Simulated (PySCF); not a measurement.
NMR shielding calculation of C3H12N2Si2

System: C3H12N2Si2, SMILES C=CCN([SiH3])[SiH2]N.
Method: GIAO PBE0/pcSseg-1 NMR shielding, non-relativistic, gas phase (PySCF 2.14.0).

The geometry comes from this level: GFN2-xTB, NEB image 4 of 0 to 8. It belongs to a series of runs on one base structure; here: NEB image 4 of 0 to 8. Figures and captions count atoms from 1; the log counts them from 0 in places.

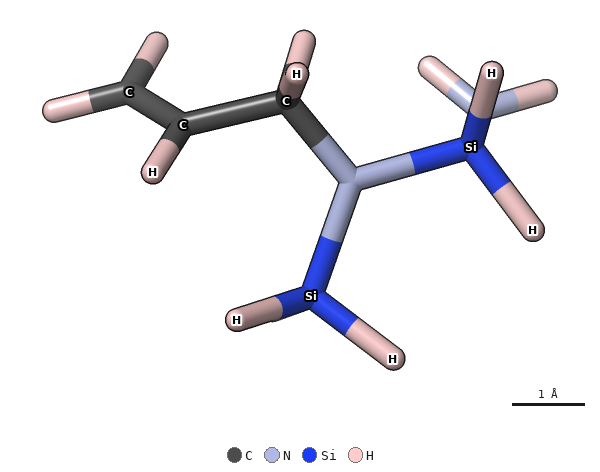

**Figure 1.** The structure (stick view, seen at a tilt). Bond lengths as drawn: C–C 1.32 to 1.49 Å, C–H 1.08 to 1.10 Å, C–N 1.46 Å, H–N 1.01 Å, H–Si 1.46 to 1.47 Å and N–Si 1.72 to 1.74 Å.

**The input**
```
{"job": {"kind": "nmr", "xc": "PBE0", "basis": "pcSseg-1", "pop": false}, "charge": 0, "multiplicity": 1}
C     -2.135000     1.878800     0.165800
C     -1.833600     0.657600     0.567200
C     -0.469600     0.235600     1.004200
N      0.190000    -0.705200     0.102800
Si    -0.638600    -1.417400    -1.236600
Si     1.910100    -0.844900     0.330700
N      2.652000     0.501300    -0.450100
H     -3.132200     2.149800    -0.137700
H     -1.397000     2.664400     0.132100
H     -2.596200    -0.106200     0.606000
H     -0.547100    -0.231500     1.997400
H      0.153600     1.131500     1.113200
H     -1.967200    -1.886800    -0.829900
H      0.152400    -2.580000    -1.630200
H     -0.780400    -0.477400    -2.357400
H      2.124300    -0.910800     1.787800
H      2.404500    -2.035500    -0.344000
H      2.244600     1.417400    -0.354500
H      3.655600     0.568700    -0.474000
```

The first line tells a small driver script what to run in PySCF; the rest is the geometry in Å.

Launched with:
```bash
OMP_NUM_THREADS=1 python <driver script> task.json out
```

**Log**
```
coarse grid: 16072 points
cycle   1  E = -809.3671729341  dE =  6.011e-01  |g| = 5.751e-01  |ddm| = 3.876e+00
cycle   2  E = -809.3138211601  dE =  5.335e-02  |g| = 7.592e-01  |ddm| = 1.242e+00
cycle   3  E = -809.4391577337  dE = -1.253e-01  |g| = 8.150e-02  |ddm| = 8.086e-01
cycle   4  E = -809.4403552374  dE = -1.198e-03  |g| = 3.541e-02  |ddm| = 9.562e-02
cycle   5  E = -809.4406229784  dE = -2.677e-04  |g| = 1.185e-02  |ddm| = 3.907e-02
cycle   6  E = -809.4406532246  dE = -3.025e-05  |g| = 3.278e-03  |ddm| = 1.247e-02
cycle   7  E = -809.4406558069  dE = -2.582e-06  |g| = 6.974e-04  |ddm| = 3.127e-03
final grid: 143928 points
cycle   8  E = -809.4765234170  dE = -2.919e-05  |g| = 8.798e-03  |ddm| = 2.610e-02
cycle   9  E = -809.4765112566  dE =  1.216e-05  |g| = 1.149e-02  |ddm| = 1.812e-02
cycle  10  E = -809.4765413829  dE = -3.013e-05  |g| = 1.297e-03  |ddm| = 1.068e-02
cycle  11  E = -809.4765417665  dE = -3.836e-07  |g| = 3.109e-04  |ddm| = 1.204e-03
cycle  12  E = -809.4765417872  dE = -2.067e-08  |g| = 1.152e-04  |ddm| = 3.363e-04
cycle  13  E = -809.4765417902  dE = -2.987e-09  |g| = 2.543e-05  |ddm| = 1.159e-04
cycle  14  E = -809.4765417903  dE = -1.487e-10  |g| = 4.840e-06  |ddm| = 3.091e-05
```

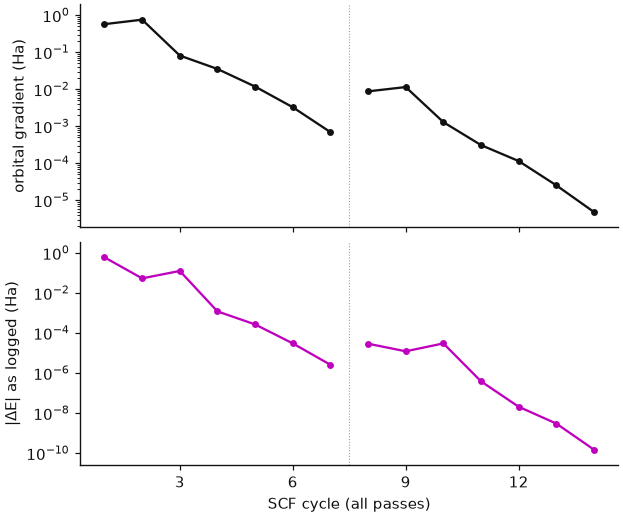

**Figure 2.** Convergence of the self-consistent field: orbital gradient and size of the energy change against the SCF cycle. The dotted line marks the change from a coarse to the final integration grid. The first 7 cycles use a coarse grid, the final grid takes over at cycle 8, and the field converges after 14 cycles in all.

```
converged SCF energy = -809.4765417903

GIAO shielding tensors (ppm)
atom      isotropic    diamagn.    paramagn.     s11        s22        s33       span
  0 C       58.426     254.553    -196.127    -54.824     73.406    156.695    211.519
  1 C       43.011     259.027    -216.016    -80.146     45.845    163.333    243.479
  2 C      133.107     244.331    -111.224    118.285    130.876    150.161     31.876
  3 N      247.572     331.147     -83.575    218.755    236.830    287.130     68.375
  4 Si     409.527     881.571    -472.043    375.049    385.651    467.883     92.833
  5 Si     376.407     881.181    -504.774    346.635    368.718    413.868     67.233
  6 N      252.632     318.493     -65.861    212.812    258.554    286.532     73.720
  7 H       26.049      28.760      -2.711     23.285     25.126     29.736      6.452
  8 H       25.996      32.381      -6.385     22.590     25.383     30.015      7.425
  9 H       24.813      32.245      -7.432     22.477     24.060     27.903      5.426
 10 H       27.556      30.464      -2.908     22.999     26.582     33.086     10.087
 11 H       28.332      33.897      -5.565     23.022     28.407     33.567     10.545
 12 H       26.855      30.821      -3.966     23.080     25.527     31.958      8.879
 13 H       27.075      30.611      -3.536     23.535     25.812     31.879      8.344
 14 H       26.888      30.784      -3.896     23.362     24.705     32.596      9.233
 15 H       26.368      30.095      -3.727     22.728     25.048     31.327      8.599
 16 H       26.797      30.251      -3.454     23.355     25.153     31.882      8.527
 17 H       31.227      33.944      -2.717     23.439     29.475     40.767     17.328
 18 H       31.832      29.242       2.591     24.570     26.833     44.095     19.525
```

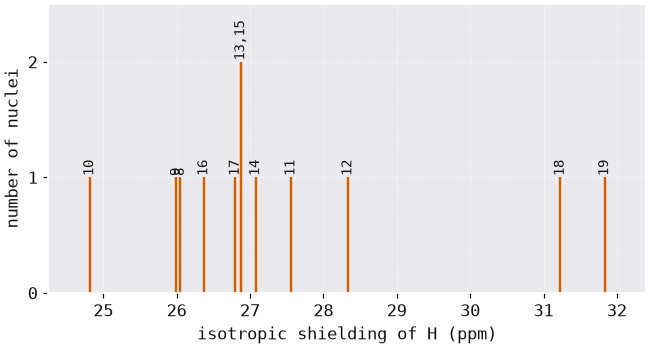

**Figure 3.** Isotropic shieldings of the hydrogen nuclei in this fixed geometry, labelled by atom number; shielding grows to the right, so chemical shift grows to the left. The least shielded is H10 (24.8 ppm), the most shielded H19 (31.8 ppm).

**Key numbers**

```csv
quantity,value
outcome,converged
total energy,−809.476542 hartree
HOMO,−6.77 eV
LUMO,−0.19 eV
dipole moment,1.88 D
"isotropic shielding, C",43.0 to 133.1 ppm
"isotropic shielding, N",247.6 to 252.6 ppm
"isotropic shielding, Si",376.4 to 409.5 ppm
"isotropic shielding, H",24.8 to 31.8 ppm
hardware,"1 CPU thread, shared host"
wall time,74 s
peak memory,0.9 GiB
```

Hardware used: one thread of AMD EPYC. The machine was shared with other jobs.
